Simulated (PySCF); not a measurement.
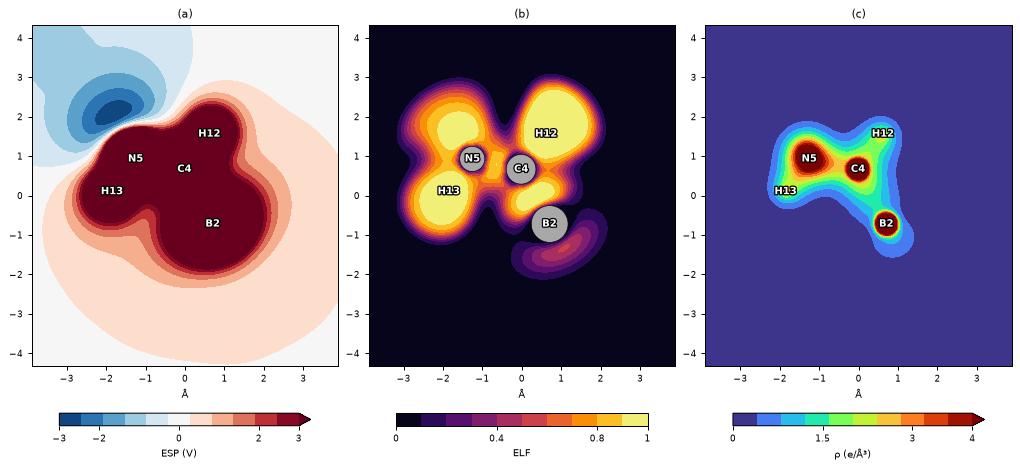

*C3H8BN (SMILES [H]/N=C\B(C)C). (a) molecular electrostatic potential; (b) ELF; (c) total electron density on the plane of atoms B2, C4 and H12. Grey discs cover the atomic cores in the ELF map.*

Geometry: GFN2-xTB.

Computed with PySCF, PBE0/def2-SVPD, SCF density, gas phase.

Input

```
{"job": {"kind": "uv", "xc": "PBE0", "basis": "def2-SVPD", "nstates": 6, "ntriplets": 2}, "charge": 0, "multiplicity": 1}
C     -0.818274    -1.346864    -0.217571
B     -0.079003    -0.003377     0.145557
C     -0.834612     1.377952     0.089132
C      1.438159    -0.037960     0.529897
N      2.460013    -0.012311    -0.217437
H     -1.774143    -1.199240    -0.714657
H     -1.016774    -1.901072     0.700466
H     -0.209626    -2.005785    -0.834664
H     -1.868315     1.299779     0.420399
H     -0.875002     1.705529    -0.950993
H     -0.352052     2.174484     0.650594
H      1.682658    -0.077322     1.596741
H      2.242582     0.026675    -1.215191
```

Run with:

```sh
OMP_NUM_THREADS=1 python probes_run.py task.json out
```

### Interpret the plot.

- The plane passes through B, C, N and H nuclei.
- C–N (1.27 Å): ρ is about 2.8 e/Å³ halfway; the ELF peaks at about 0.90 between the atoms; a short, multiple covalent bond.
- C–B (1.57 Å): ρ is about 1.5 e/Å³ halfway; the ELF peaks at about 1 between the atoms; a shared electron pair.
- N–H (1.02 Å): ρ at the midpoint is about 2.8 e/Å³; the ELF climbs to about 1 towards the hydrogen, as it does in any bond to H: a covalent bond by its length.
- C–H (1.10 Å): ρ at the midpoint is about 2 e/Å³; the ELF climbs to about 1 towards the hydrogen (an ordinary covalent bond to hydrogen).
- The ELF also peaks beside N5, away from the bonds: lone-pair regions.
- Outside the dense part of the molecule the potential is most negative (−2.9 V) near N5.

Cost: the TDDFT PBE0/def2-SVPD run behind this (13 atoms in its input) took 16 s of wall time on one thread of Arm Neoverse V2, with a peak memory of 0.71 GiB. The host was shared with other jobs.
